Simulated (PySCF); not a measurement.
**C4H11BOS: a tour of settings**

Aim: see how C4H11BOS (`CB(C)C[S@@](C)=O`) answers to the choice of functional, basis, grid and SCF options, and what happens with inputs that are wrong on purpose.

Programs: PySCF 2.14.0, with density-fitted response routines of our own. Each step states its level of theory. These are calculated values for one molecule in the gas phase, unless marked as measured. Atoms are numbered from 0 throughout.

## Step 1: Starting geometry

18 atoms, charge 0, multiplicity 1; geometry from: GFN2-xTB.

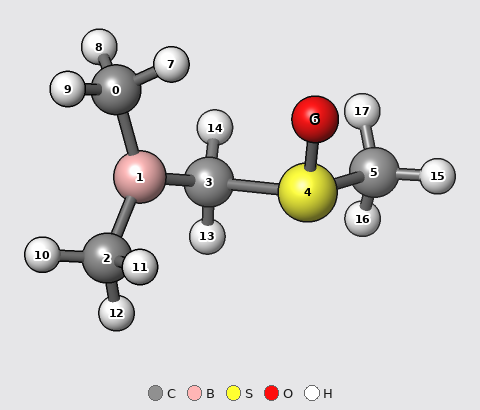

As it starts; carbon grey, boron pink, sulfur yellow, oxygen red, hydrogen white, atoms numbered; sticks join atoms by distance.

## Step 2: NMR shieldings: PBE0/pcseg-1

Job settings and geometry (Å):

```
{"job": {"kind": "nmr", "xc": "PBE0", "basis": "pcseg-1", "pop": true, "grid": 0, "scf": {"max_cycle": 8}}, "charge": 0, "multiplicity": 1}
C     -1.625559     1.251536     0.529097
B     -1.168968     0.151967    -0.491544
C     -2.064966    -1.097283    -0.833307
C      0.317112     0.209732    -1.012359
S      1.308590    -0.825426     0.193471
C      2.963616    -0.251404    -0.415547
O      1.148916    -0.208846     1.511157
H     -0.991175     1.133830     1.411443
H     -1.450348     2.267023     0.177369
H     -2.660259     1.180147     0.852734
H     -3.114847    -0.842905    -0.960323
H     -2.023647    -1.785101     0.012324
H     -1.743749    -1.654390    -1.710475
H      0.497291    -0.267684    -1.972978
H      0.763463     1.201022    -1.005946
H      3.721728    -0.761814     0.169928
H      3.063097    -0.513351    -1.462440
H      3.050946     0.819266    -0.269019
```

Level: GIAO PBE0/pcseg-1 NMR shielding, non-relativistic, gas phase.

Launch:

```bash
> OMP_NUM_THREADS=1 python probes_run.py task.json out
```

This one command runs all jobs of the session in turn.

The program printed:

```text
final grid: 14960 points
cycle   1  E = -656.5305875592  dE =  8.092e-01  |g| = 8.807e-01  |ddm| = 4.166e+00
cycle   2  E = -655.9444594716  dE =  5.861e-01  |g| = 1.888e+00  |ddm| = 3.412e+00
cycle   3  E = -656.6795946203  dE = -7.351e-01  |g| = 2.902e-01  |ddm| = 2.808e+00
cycle   4  E = -656.6995698651  dE = -1.998e-02  |g| = 7.246e-02  |ddm| = 4.009e-01
cycle   5  E = -656.7008461447  dE = -1.276e-03  |g| = 1.802e-02  |ddm| = 1.050e-01
cycle   6  E = -656.7009332092  dE = -8.706e-05  |g| = 4.586e-03  |ddm| = 2.847e-02
cycle   7  E = -656.7009387164  dE = -5.507e-06  |g| = 9.716e-04  |ddm| = 6.117e-03
cycle   8  E = -656.7009389666  dE = -2.502e-07  |g| = 3.442e-04  |ddm| = 1.849e-03
SCF not converged, last energy = -656.7009389666
```

Run time: 2.9 s. Hardware: 1 thread of Arm Neoverse V2, shared host; peak memory 0.42 GiB.

**What went wrong.** The cap of 8 cycles ended the SCF at a gradient of 3.4e-04. Cure: raise the cap. Numbers printed on the way are no properties of the molecule.

## Step 3: TDDFT and polarisability: PBE/IGLO-II

The job, as its differences from that of step 2:

```diff
@@ -1,2 +1,2 @@
-{"job": {"kind": "nmr", "xc": "PBE0", "basis": "pcseg-1", "pop": true, "grid": 0, "scf": {"max_cycle": 8}}, "charge": 0, "multiplicity": 1}
+{"job": {"kind": "uv", "xc": "PBE", "basis": "IGLO-II", "nstates": 6, "ntriplets": 0, "tda": true, "scf": {"aux": "def2-qzvpp-jkfit"}}, "charge": 0, "multiplicity": 1}
 C     -1.625559     1.251536     0.529097
```

With the program's defaults for keys left out, this is: TDA PBE/IGLO-II, vertical, gas phase, core orbitals frozen in the response.

The program printed:

```text
final grid: 138088 points
cycle   1  E = -656.5244830919  dE =  6.721e-01  |g| = 1.211e+00  |ddm| = 3.315e+00
cycle   2  E = -653.8038372604  dE =  2.721e+00  |g| = 3.411e+00  |ddm| = 5.083e+00
cycle   3  E = -656.6248924873  dE = -2.821e+00  |g| = 8.758e-01  |ddm| = 4.867e+00
cycle   4  E = -656.8148622148  dE = -1.900e-01  |g| = 1.969e-01  |ddm| = 9.447e-01
cycle   5  E = -656.8211367228  dE = -6.275e-03  |g| = 9.842e-02  |ddm| = 2.363e-01
cycle   6  E = -656.8232139219  dE = -2.077e-03  |g| = 3.624e-02  |ddm| = 1.164e-01
cycle   7  E = -656.8235313066  dE = -3.174e-04  |g| = 1.177e-02  |ddm| = 3.565e-02
cycle   8  E = -656.8235590815  dE = -2.777e-05  |g| = 4.226e-03  |ddm| = 1.221e-02
cycle   9  E = -656.8235624223  dE = -3.341e-06  |g| = 1.627e-03  |ddm| = 3.997e-03
cycle  10  E = -656.8235630179  dE = -5.956e-07  |g| = 3.976e-04  |ddm| = 1.630e-03
cycle  11  E = -656.8235630583  dE = -4.033e-08  |g| = 1.201e-04  |ddm| = 5.198e-04
cycle  12  E = -656.8235630620  dE = -3.719e-09  |g| = 2.378e-05  |ddm| = 1.487e-04
cycle  13  E = -656.8235630621  dE = -8.777e-11  |g| = 1.289e-05  |ddm| = 3.377e-05
converged SCF energy = -656.8235630621

Static polarisability (au): isotropic 86.561, principal 73.064 80.581 106.040

Singlet excitations
state   eV       nm        f      main configurations
  1   3.7351    331.9   0.01920   H->L 0.97
  2   4.7181    262.8   0.03912   H-1->L 0.96
  3   5.6010    221.4   0.00003   H-2->L 0.99
  4   5.6055    221.2   0.07708   H->L+1 0.89
  5   5.8066    213.5   0.00856   H-3->L 0.95
  6   6.0217    205.9   0.00836   H->L+3 0.84, H->L+2 0.10
```

It took 41 s on 1 thread of Arm Neoverse V2, shared host; peak memory 0.65 GiB.

Frontier orbitals and where they lie:

| orbital | eV | atoms |
| --- | --- | --- |
| HOMO−3 | -7.52 | C3 26 %, B1 23 %, C2 13 % |
| HOMO−2 | -7.33 | C0 30 %, B1 27 %, C2 23 % |
| HOMO−1 | -6.42 | O6 59 %, C3 12 %, S4 10 % |
| HOMO | -5.39 | O6 52 %, S4 30 %, C5 6 % |
| LUMO | -1.88 | B1 59 %, S4 14 %, H11 4 % |
| LUMO+1 | -0.23 | S4 48 %, C5 13 %, O6 8 % |
| LUMO+2 | 0.47 | S4 49 %, O6 10 %, H14 8 % |

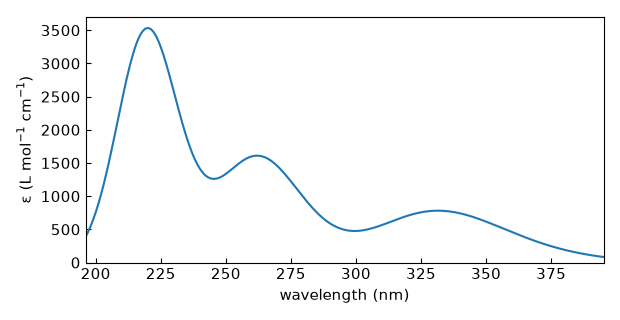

Absorption spectrum: each of the 6 states is a Gaussian band of 0.4 eV half-width at 1/e. Beyond the last state computed it falls off for lack of states.

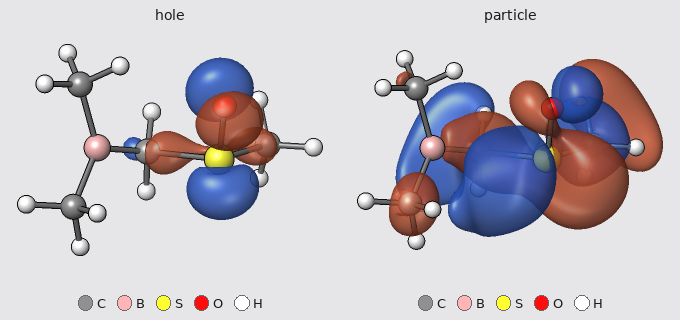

Leading natural transition orbitals of singlet state 4: the electron leaves the hole (left) for the particle orbital (right).

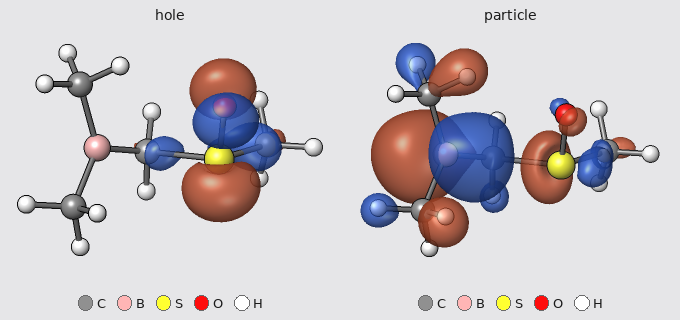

Leading natural transition orbitals of singlet state 1: the electron leaves the hole (left) for the particle orbital (right).

Ground-state properties from the same run:

| property | computed |
| --- | --- |
| dipole moment (D) | 3.01 |
| polarisability (Å³) | 12.83 |
| HOMO–LUMO gap (eV) | 3.51 |
| −ε(HOMO) (eV) | 5.39 |

Orbitals, density, ELF and potential are computed afterwards from the orbital file.

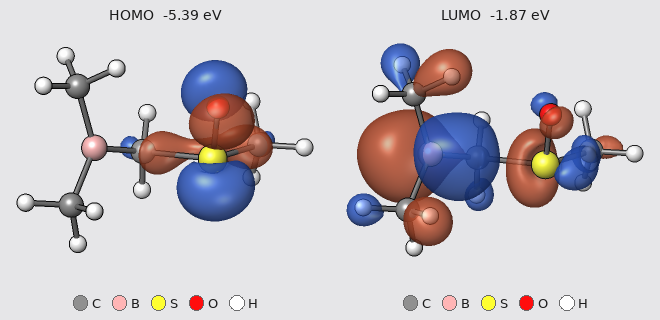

PBE/IGLO-II orbitals near the gap, drawn at the value that encloses 70 % of each; the two colours are the two signs.

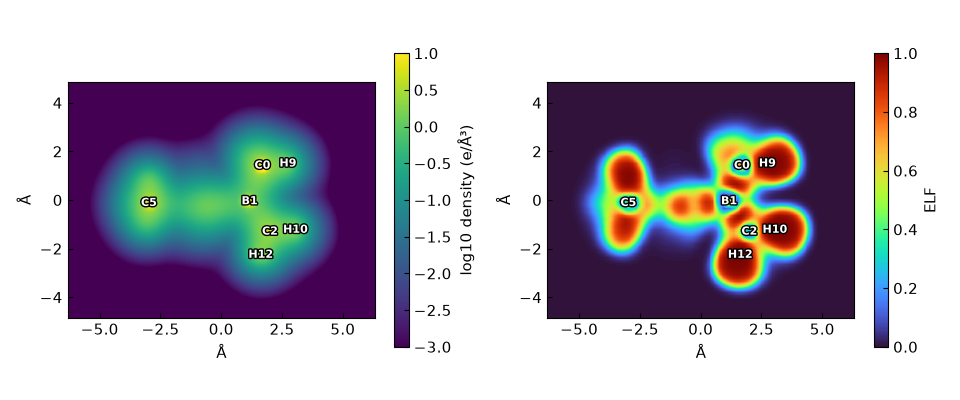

Density (left) and ELF (right) in a plane through or near 7 of the atoms.

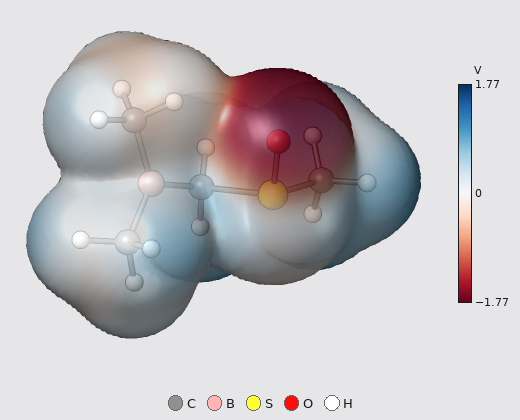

Electrostatic potential on the surface of density 0.002 e/bohr³; red is low, blue high. It runs from -1.77 V near O6 to 1.19 V near H16.

[end of part 1 of 2]
